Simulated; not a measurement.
# Effective band structure of YSc5Si6 (Y on 17 % of the Sc sites, one arrangement), part 2 of 3

Wanted: the spectral function A(k,E) of YSc5Si6 (Y on 17 % of the Sc sites, one arrangement) along the parent's path.

DFT, PBE, plane-wave PAW, default files, scalar-relativistic.

So far: The starting structure; Relaxing the atoms.

The structure was built from a prototype and need not be the compound's stable phase.

## (3) Unfolding onto the small cell

The supercell folds the bands of 6 small cells together. Projecting each state on the small cell's wave vectors undoes that and gives the initial-state part of what angle-resolved photoemission maps, without matrix elements.

Input file input.yaml:

```yaml
crystal:
  lattice:
    - [2.0152511208, 4.9947771019, -3.6882246462]
    - [6.0457533625, -4.9947771019, -3.6882246462]
    - [-8.0610044834, 0.0, -3.6882246462]
  atoms:
    - { symbol: "Y", position: [0.7496340206, 0.4659438531, 0.5365328754] }
    - { symbol: Sc, position: [0.2467502426, 0.9677519346, 0.537918338] }
    - { symbol: Sc, position: [0.9117160205, 0.6323466022, 0.2042484116] }
    - { symbol: Sc, position: [0.577073559, 0.3024325738, 0.8707217556] }
    - { symbol: Sc, position: [0.4119323351, 0.133045969, 0.2013574621] }
    - { symbol: Sc, position: [0.0788391093, 0.8022238669, 0.8712459244] }
    - { symbol: Sc, position: [0.4211608907, 0.6977761331, 0.1287540756] }
    - { symbol: Sc, position: [0.922926441, 0.1975674262, 0.1292782444] }
    - { symbol: Sc, position: [0.5882839795, 0.8676533978, 0.7957515884] }
    - { symbol: Sc, position: [0.2532497574, 0.5322480654, 0.462081662] }
    - { symbol: Sc, position: [0.0880676649, 0.366954031, 0.7986425379] }
    - { symbol: "Y", position: [0.7503659794, 0.0340561469, 0.4634671246] }
    - { symbol: Si, position: [0.0813686087, 0.2301470944, 0.439200703] }
    - { symbol: Si, position: [0.5686568305, 0.730005919, 0.441791295] }
    - { symbol: Si, position: [0.2373412796, 0.4006346164, 0.110042085] }
    - { symbol: Si, position: [0.9079439829, 0.0698900021, 0.7826583212] }
    - { symbol: Si, position: [0.7396318586, 0.8997851773, 0.1053367496] }
    - { symbol: Si, position: [0.4013859324, 0.5712771898, 0.7798807925] }
    - { symbol: Si, position: [0.0986140676, 0.9287228102, 0.2201192075] }
    - { symbol: Si, position: [0.5920560171, 0.4301099979, 0.2173416788] }
    - { symbol: Si, position: [0.2626587204, 0.0993653836, 0.889957915] }
    - { symbol: Si, position: [0.9313431695, 0.769994081, 0.558208705] }
    - { symbol: Si, position: [0.7603681414, 0.6002148227, 0.8946632504] }
    - { symbol: Si, position: [0.4186313913, 0.2698529056, 0.560799297] }
kpoints:
  mp_grid: { grid: [6, 4, 4] }
scf:
  occupations: { method: fermi_dirac, width: 0.05 }
  n_extra_bands: 25
hamiltonian:
  xc: pbe
  pseudopotentials: { kind: paw }
output:
  forces: true
  stress: true
  efg: { contact_densities: true }
  dos:
    projected:
      site_lists:
        "Y": [0, 11]
        Sc: [1, 2, 3, 4, 5, 6, 7, 8, 9, 10]
        Si: [12, 13, 14, 15, 16, 17, 18, 19, 20, 21, 22, 23]
    de: 0.05
    e_range: [-30, 12]
    method: { smearing: { sigma: 0.1, scheme: gaussian } }
  eigenstates:
    kpoints:
      - [0.0, 0.0, 0.0]
      - [0.08333333, -0.08333333, 0.0]
      - [0.16666667, -0.16666667, 0.0]
      - [0.25, -0.25, 0.0]
      - [0.33333333, -0.33333333, 0.0]
      - [0.41666667, -0.41666667, 0.0]
      # [... 34 more points ...]
      - [0.03488383, 0.1046515, 0.36046467]
      - [0.0, 0.0, -0.5]
    e_range: [-9.0, 4.0]
    unfold: { supercell_matrix: [[0, 1, -1], [2, 1, -1], [-2, -2, -1]] }
```

Started as:

```
> dft run input.yaml --threads 4 --pin off --max-ram 12288MiB --backend cpu --events-out ev --progress --plain --runs-dir out
```

Numbers of over 12 decimals in the logs are rounded to 6 here.

The log of the run:

```text
[...]
Y: output.efg is read without spin–orbit coupling, which moves field gradients at and beside such atoms by some per cent and up to a factor of two; PAW files take it under magnetization.noncollinear and magnetization.spin_orbit
[...]
Crystal: 24 atoms, lattice volume = 445.496 Å³
Basis set: ecut = 420 eV, 8665 PW (Γ), exchange–correlation on 90×120×120 points (8 copies of the dense FFT grid, shifted against one another)
Bands: 115, of which v1, the nominal top of the filled ones, is band 90 counted from 1 (89 counted from 0)
Symmetry: 2 space group operations
[...]
k-points: 52 of 96
[...]
SCF iter   1: F=—  HF=-36705.004704 eV  |F-HF|=—  |Δ(HF+E_count)|=         —  Δρ=2.51e-3  dr2=8.77e-2  ethr=1.77e-3  ⟨swp⟩=6.0  Hψ=25957  notcnv=0  defer=19
[...]
SCF iter   7: F=-36704.999314 eV  HF=-36704.999314 eV  |F-HF|=2.67e-9  |Δ(HF+E_count)|=   1.81e-8  Δρ=1.12e-6  dr2=8.23e-9  ethr=5.56e-11  ⟨swp⟩=12.0  Hψ=24134  notcnv=0
SCF 1 converged in 7 iterations: F = -36704.999314 eV  dr2 = 8.23e-9
[...]
NSCF: frozen V_eff on 42 k-points
SCF converged after 7 iterations
Free energy (F): -36704.999314 eV
[...]
Internal energy: -36704.894223 eV  (E = F + TS)
E sigma→0 (E₀):  -36704.946768 eV
Entropy (-TS):   -0.105091 eV (-4.379 meV/atom)
Fermi energy:    10.525265 eV
[...]
--- Forces (eV/Å), atoms counted from 1 ---
  atom   1  Y      0.00055712    -0.00605069     0.00609402
  atom   2  Sc    -0.00243544     0.00453142     0.00867915
  atom   3  Sc     0.00551233     0.00123296    -0.00054791
  atom   4  Sc    -0.00148107     0.00137409    -0.00518851
  atom   5  Sc     0.00076611     0.00151489    -0.00276575
  atom   6  Sc     0.00403136     0.00017632     0.00335622
  atom   7  Sc    -0.00403136    -0.00017632    -0.00335622
  atom   8  Sc     0.00148107    -0.00137409     0.00518851
  atom   9  Sc    -0.00551233    -0.00123296     0.00054791
  atom  10  Sc     0.00243544    -0.00453142    -0.00867915
  atom  11  Sc    -0.00076611    -0.00151489     0.00276575
  atom  12  Y     -0.00055712     0.00605069    -0.00609402
  atom  13  Si     0.00915011    -0.00620123     0.01428940
  atom  14  Si     0.00436718     0.00629762     0.00146835
  atom  15  Si     0.00384344     0.00123438    -0.00289396
  atom  16  Si    -0.00680317     0.00269946     0.00249656
  atom  17  Si    -0.00772392    -0.00091626    -0.00617017
  atom  18  Si    -0.01184430     0.00325172    -0.00478336
  atom  19  Si     0.01184430    -0.00325172     0.00478336
  atom  20  Si     0.00680317    -0.00269946    -0.00249656
  atom  21  Si    -0.00384344    -0.00123438     0.00289396
  atom  22  Si    -0.00436718    -0.00629762    -0.00146835
  atom  23  Si     0.00772392     0.00091626     0.00617017
  atom  24  Si    -0.00915011     0.00620123    -0.01428940
  max |Σ_I F_I| component: 1.73e-18 eV/Å
--- Stress (GPa, compression-positive) ---
        1.143540      -0.056230       0.016471
       -0.056230       1.289145       0.074061
        0.016471       0.074061       1.126130
  P = ⅓ Tr σ = 1.1863 GPa (11.863 kbar)
--- PAW observables at the nuclei: V_zz in 10²¹ V/m², potentials from the cell's mean, atoms counted from 1 ---
  atom   1  Y  V_zz =    +1.713564   η = 0.4940   by run symmetry: allowed
            electrostatic potential = -5716.228331 V   contact ρ = 443891.079884 e/Å³
  atom   2  Sc V_zz =    +0.665911   η = 0.8209   by run symmetry: allowed
            electrostatic potential = -2370.398288 V   contact ρ = 48555.088458 e/Å³
  atom   3  Sc V_zz =    +0.490327   η = 0.8098   by run symmetry: allowed
            electrostatic potential = -2370.374779 V   contact ρ = 48554.947339 e/Å³
  atom   4  Sc V_zz =    -0.626824   η = 0.7494   by run symmetry: allowed
            electrostatic potential = -2370.407831 V   contact ρ = 48554.954546 e/Å³
  atom   5  Sc V_zz =    +0.793526   η = 0.8555   by run symmetry: allowed
            electrostatic potential = -2370.399418 V   contact ρ = 48555.007398 e/Å³
  atom   6  Sc V_zz =    +0.883405   η = 0.5276   by run symmetry: allowed
            electrostatic potential = -2370.429063 V   contact ρ = 48555.057862 e/Å³
  atom   7  Sc V_zz =    +0.883405   η = 0.5276   by run symmetry: allowed
            electrostatic potential = -2370.429063 V   contact ρ = 48555.057862 e/Å³
  atom   8  Sc V_zz =    -0.626824   η = 0.7494   by run symmetry: allowed
            electrostatic potential = -2370.407831 V   contact ρ = 48554.954546 e/Å³
  atom   9  Sc V_zz =    +0.490327   η = 0.8098   by run symmetry: allowed
            electrostatic potential = -2370.374779 V   contact ρ = 48554.947339 e/Å³
  atom  10  Sc V_zz =    +0.665911   η = 0.8209   by run symmetry: allowed
            electrostatic potential = -2370.398288 V   contact ρ = 48555.088458 e/Å³
  atom  11  Sc V_zz =    +0.793526   η = 0.8555   by run symmetry: allowed
            electrostatic potential = -2370.399418 V   contact ρ = 48555.007398 e/Å³
  atom  12  Y  V_zz =    +1.713564   η = 0.4940   by run symmetry: allowed
            electrostatic potential = -5716.228331 V   contact ρ = 443891.079884 e/Å³
  atom  13  Si V_zz =    +1.927263   η = 0.7511   by run symmetry: allowed
            electrostatic potential = -1362.797509 V   contact ρ = 12811.286426 e/Å³
  atom  14  Si V_zz =    -2.783728   η = 0.5093   by run symmetry: allowed
            electrostatic potential = -1362.700084 V   contact ρ = 12811.592573 e/Å³
  atom  15  Si V_zz =    -2.112544   η = 0.5139   by run symmetry: allowed
            electrostatic potential = -1362.614021 V   contact ρ = 12811.586797 e/Å³
  atom  16  Si V_zz =    -2.282645   η = 0.4090   by run symmetry: allowed
            electrostatic potential = -1362.663156 V   contact ρ = 12811.607299 e/Å³
  atom  17  Si V_zz =    -2.285822   η = 0.5283   by run symmetry: allowed
            electrostatic potential = -1362.671402 V   contact ρ = 12811.585165 e/Å³
  atom  18  Si V_zz =    -2.445844   η = 0.6498   by run symmetry: allowed
            electrostatic potential = -1362.630806 V   contact ρ = 12811.665032 e/Å³
  atom  19  Si V_zz =    -2.445844   η = 0.6498   by run symmetry: allowed
            electrostatic potential = -1362.630806 V   contact ρ = 12811.665032 e/Å³
  atom  20  Si V_zz =    -2.282645   η = 0.4090   by run symmetry: allowed
            electrostatic potential = -1362.663156 V   contact ρ = 12811.607299 e/Å³
  atom  21  Si V_zz =    -2.112544   η = 0.5139   by run symmetry: allowed
            electrostatic potential = -1362.614021 V   contact ρ = 12811.586797 e/Å³
  atom  22  Si V_zz =    -2.783728   η = 0.5093   by run symmetry: allowed
            electrostatic potential = -1362.700084 V   contact ρ = 12811.592573 e/Å³
  atom  23  Si V_zz =    -2.285822   η = 0.5283   by run symmetry: allowed
            electrostatic potential = -1362.671402 V   contact ρ = 12811.585165 e/Å³
  atom  24  Si V_zz =    +1.927263   η = 0.7511   by run symmetry: allowed
            electrostatic potential = -1362.797509 V   contact ρ = 12811.286426 e/Å³
--- Band table (eV; the first three rows and the last of 52) ---
  k-point 0: bands = [... 86 lower, 10.0597, 10.0791, 10.5038, 10.5117, 10.6235, 10.8187, 11.0429, 11.0899, ... 21 higher]
  k-point 1: bands = [... 86 lower, 10.0092, 10.2279, 10.2782, 10.7077, 10.7337, 10.8264, 10.8942, 10.9474, ... 21 higher]
  k-point 2: bands = [... 86 lower, 10.3176, 10.3945, 10.4620, 10.4668, 10.5051, 10.5114, 11.0609, 11.0875, ... 21 higher]
  k-point 51: bands = [... 86 lower, 9.9463, 9.9680, 10.1386, 10.2075, 10.4305, 10.4684, 11.1171, 11.1447, ... 21 higher]
```

Wall time 72 s (4 threads of Intel Xeon Platinum 8488C (Sapphire Rapids), shared host); peak memory 3 GiB.

Reading the cycles: dr2 is the Hartree energy of the density residual (eV), the measure of convergence; HF is the Harris–Foulkes estimate of the energy, which meets the free energy F at convergence.

This step gave:

```
pressure                                       : 1.186 GPa
zero of energy                                 : Fermi level
share of occupied states in no projected shell : 0.0083 of the occupied states in the window
DOS at the Fermi level                         : 12.78 states/eV/cell
```

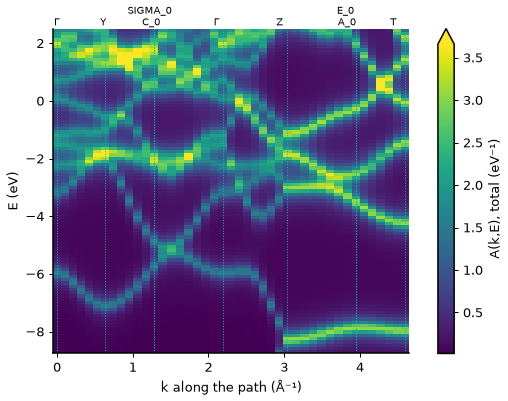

A(k,E), total over k along the path and E. Zero: Fermi level.

Peaks of A(k,E) at the labelled points: for each region the eleven nearest the zero at most, each over 6 % of that point's highest, and the highest may be left out; weight and spread sum the levels within three half widths or 0.3 eV, so near peaks share levels. Peaks of the spectral function, the first 40 of 48 rows:

| point | weight on | E (eV) | A (1/eV) | weight near the peak | rms spread of levels (eV) |
| --- | --- | --- | --- | --- | --- |
| Γ | total | -5.96 | 1.558 | 0.993 | 0.062 |
| Γ | total | -3.18 | 1.459 | 0.971 | 0.116 |
| Γ | total | -2.24 | 1.811 | 1.167 | 0.18 |
| Γ | total | -1.52 | 2.037 | 1.993 | 0.212 |
| Γ | total | -1.2 | 2.108 | 1.915 | 0.191 |
| Γ | total | 0.1 | 1.867 | 1.069 | 0.124 |
| Γ | total | 0.7 | 1.929 | 1.012 | 0.068 |
| Γ | total | 1.46 | 2.149 | 2.814 | 0.261 |
| Γ | total | 1.98 | 3.403 | 3.718 | 0.342 |
| Y | total | -7.1 | 1.569 | 0.993 | 0.076 |
| Y | total | -1.8 | 3.808 | 2.977 | 0.131 |
| Y | total | -1 | 2.128 | 2.005 | 0.245 |
| Y | total | -0.56 | 2.002 | 1.992 | 0.238 |
| Y | total | 1.3 | 3.091 | 2.894 | 0.244 |
| Y | total | 1.84 | 3.049 | 3.434 | 0.328 |
| Y | total | 2.4 | 2.383 | 2.777 | 0.29 |
| C_0 | total | -5.74 | 1.638 | 0.966 | 0 |
| C_0 | total | -4.86 | 1.672 | 0.992 | 0.022 |
| C_0 | total | -2.06 | 3.52 | 2.981 | 0.152 |
| C_0 | total | 0.6 | 2.677 | 1.967 | 0.117 |
| C_0 | total | 1.34 | 2.491 | 2.918 | 0.225 |
| C_0 | total | 1.76 | 3.419 | 3.834 | 0.289 |
| SIGMA_0 | total | -5.74 | 1.638 | 0.966 | 0 |
| SIGMA_0 | total | -4.86 | 1.672 | 0.992 | 0.022 |
| SIGMA_0 | total | -2.06 | 3.52 | 2.981 | 0.152 |
| SIGMA_0 | total | 0.6 | 2.677 | 1.967 | 0.117 |
| SIGMA_0 | total | 1.34 | 2.491 | 2.918 | 0.225 |
| SIGMA_0 | total | 1.76 | 3.419 | 3.834 | 0.289 |
| Z | total | -8.28 | 3.137 | 1.975 | 0.026 |
| Z | total | -3 | 3.061 | 1.973 | 0.108 |
| Z | total | -1.86 | 3.469 | 2.044 | 0.083 |
| Z | total | -1.14 | 3.334 | 1.959 | 0.063 |
| A_0 | total | -7.88 | 3.137 | 1.981 | 0.024 |
| A_0 | total | -3.5 | 3.184 | 2.038 | 0.09 |
| A_0 | total | -2.52 | 3.071 | 1.913 | 0.098 |
| A_0 | total | -0.28 | 3.185 | 1.984 | 0.042 |
| A_0 | total | 1.96 | 2.797 | 1.995 | 0.15 |
| E_0 | total | -7.88 | 3.137 | 1.981 | 0.024 |
| E_0 | total | -3.5 | 3.184 | 2.038 | 0.09 |
| E_0 | total | -2.52 | 3.071 | 1.913 | 0.098 |

The DOS has structure finer than the step of the table below, so its rows give means over 2.5 eV, whole bins alone (the curve runs from -29.8 to 2.17 eV). Peaks (eV: height): total -27.93: 249, -21.93: 42.9; Si 3p -27.93: 2.23, -3.23: 8.99, -2.12: 15.9; Sc 3d -1.82: 6.09, 0.78: 9.84; Si 3s -9.93: 5.63, -6.33: 3.69, -2.42: 0.720; Y 4d -2.12: 1.34, -0.72: 1.83, 0.78: 1.46, 1.88: 1.55.

* holds the states left over by the projection beside any projected weight of its own, shared among the starred shells. DOS against E, zero at the Fermi level; means over each step; 7 of 11 lines; values in states/eV/cell:

| E (eV) | total | Si 3p | Sc 3d | Si 3s | Y 4d | Sc 4s | Sc 4p* |
| --- | --- | --- | --- | --- | --- | --- | --- |
| -27.5 | 24.0 | 0.202 | 0.0203 | 0.0341 | 0.0119 | 0.0229 | 0 |
| -25.0 | 0 | 0 | 0 | 0 | 0 | 0 | 0 |
| -22.5 | 4.80 | 0.0899 | 0.0112 | 0.0208 | 0.00411 | 0.0131 | 0.00241 |
| -20.0 | 0 | 0 | 0 | 0 | 0 | 0 | 0 |
| -17.5 | 0 | 0 | 0 | 0 | 0 | 0 | 0 |
| -15.0 | 0 | 0 | 0 | 0 | 0 | 0 | 0 |
| -12.5 | 0 | 0 | 0 | 0 | 0 | 0 | 0 |
| -10.0 | 3.88 | 0.600 | 0.194 | 2.34 | 0.0823 | 0.494 | 0.0463 |
| -7.5 | 3.73 | 0.858 | 0.380 | 2.02 | 0.144 | 0.231 | 0.0449 |
| -5.0 | 5.32 | 2.66 | 0.599 | 1.13 | 0.208 | 0.530 | 0.0675 |
| -2.5 | 14.4 | 8.94 | 3.24 | 0.486 | 0.800 | 0.485 | 0.273 |
| 0.0 | 12.5 | 2.12 | 7.96 | 0.136 | 1.36 | 0.214 | 0.556 |

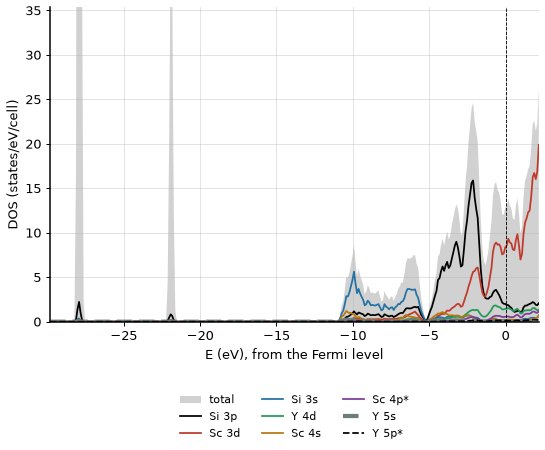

DOS, plotted against E. The peaks of deep states run off the scale.

Simulated valence spectra by photon energy, shown to 13 eV, since a deeper line would dwarf them at some energies; the 100 % can be that line's tail at the edge; this run's widths, added to any smearing of the DOS itself: Gaussian 0.35 eV, Lorentzian 0.2 eV. Table of intensity by binding energy, zero at the Fermi level; values in % of the maximum within 13 eV:

| binding energy (eV) | 21.2 eV | 150 eV | 1486.7 eV | 2984.3 eV | 5950 eV |
| --- | --- | --- | --- | --- | --- |
| 0 | 50.5 | 48.6 | 27.4 | 14.4 | 8.39 |
| 2 | 74.9 | 98.8 | 86.3 | 51.5 | 34.2 |
| 4 | 19.1 | 34.1 | 48.3 | 36.7 | 31.7 |
| 6 | 15.7 | 28.0 | 85.9 | 81.8 | 79.5 |
| 8 | 5.94 | 12.6 | 43.3 | 41.4 | 40.1 |
| 10 | 7.21 | 22.1 | 98.7 | 98.9 | 99.0 |
| 12 | - | 0.589 | 2.36 | 2.22 | 2.09 |

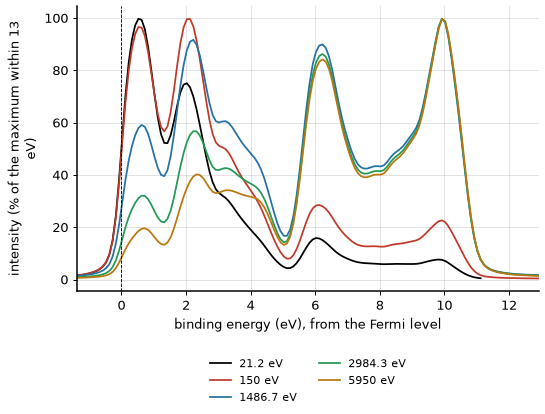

Intensity, plotted against binding energy.

Maxima picked by a test of local sharpness, so broad peaks and shoulders can be missing; peaks within 0.45 eV of a curve's cut are left out. Valence peaks, by row:

| photon energy (eV) | binding energy (eV) | height (% of the maximum within 13 eV) | main shell | its share (%) |
| --- | --- | --- | --- | --- |
| 21.2 | 9.85 | 7.669 | Sc 3d | 42.35 |
| 21.2 | 6.05 | 15.91 | Sc 3d | 56.45 |
| 21.2 | 2 | 75.23 | Sc 3d | 69.18 |
| 21.2 | 0.55 | 100 | Sc 3d | 76.62 |
| 150 | 27.9 | 1452 | Sc 3p | 99.72 |
| 150 | 21.9 | 82.24 | Y 4p | 96.56 |
| 150 | 9.9 | 22.67 | Si 3s | 66 |
| 150 | 6.1 | 28.55 | Si 3s | 43.47 |
| 150 | 2.1 | 100 | Sc 3d | 53.16 |
| 150 | 0.55 | 96.88 | Sc 3d | 83.29 |
| 1487 | 27.9 | 5396 | Sc 3p | 99.84 |
| 1487 | 21.9 | 1482 | Y 4p | 99.53 |
| 1487 | 9.95 | 100 | Si 3s | 86.14 |
| 1487 | 6.2 | 90.03 | Si 3s | 80.28 |
| 1487 | 3.2 | 60.62 | Si 3p | 44.56 |
| 1487 | 2.2 | 91.83 | Si 3p | 48.31 |
| 1487 | 0.65 | 59.19 | Y 4d | 40.57 |
| 2984 | 27.9 | 3676 | Sc 3p | 99.81 |
| 2984 | 21.9 | 1622 | Y 4p | 99.67 |
| 2984 | 9.95 | 100 | Si 3s | 87.34 |
| 2984 | 6.2 | 86.26 | Si 3s | 84.95 |
| 2984 | 3.25 | 42.65 | Si 3p | 33.27 |
| 2984 | 2.25 | 56.91 | Si 3p | 40.78 |
| 2984 | 0.65 | 32.2 | Y 4d | 40.54 |
| 5950 | 27.9 | 2336 | Sc 3p | 99.72 |
| 5950 | 21.9 | 1577 | Y 4p | 99.73 |
| 5950 | 9.95 | 100 | Si 3s | 86.81 |
| 5950 | 6.25 | 84.2 | Si 3s | 86.45 |
| 5950 | 3.3 | 34.19 | Si 3s | 39.4 |
| 5950 | 2.35 | 40.31 | Si 3s | 34.03 |
| 5950 | 0.7 | 19.67 | Y 4d | 31.5 |

(Continued in part 3 of 3.)

[Logs are printed without paths, hosts, clocks, repeated set-up lines and the standing remarks that a program may print on its own settings, such as how far it seeks lower states.]

[Hosts, paths, dates, database ids (printed as entryN), source tags and the programs' standing remarks are cut or masked in the printed files.]

[Maps of the electrostatic potential energy from the program leave out the sawtooth potential of an applied field or a dipole correction, so their vacuum need not be flat; work functions include it.]
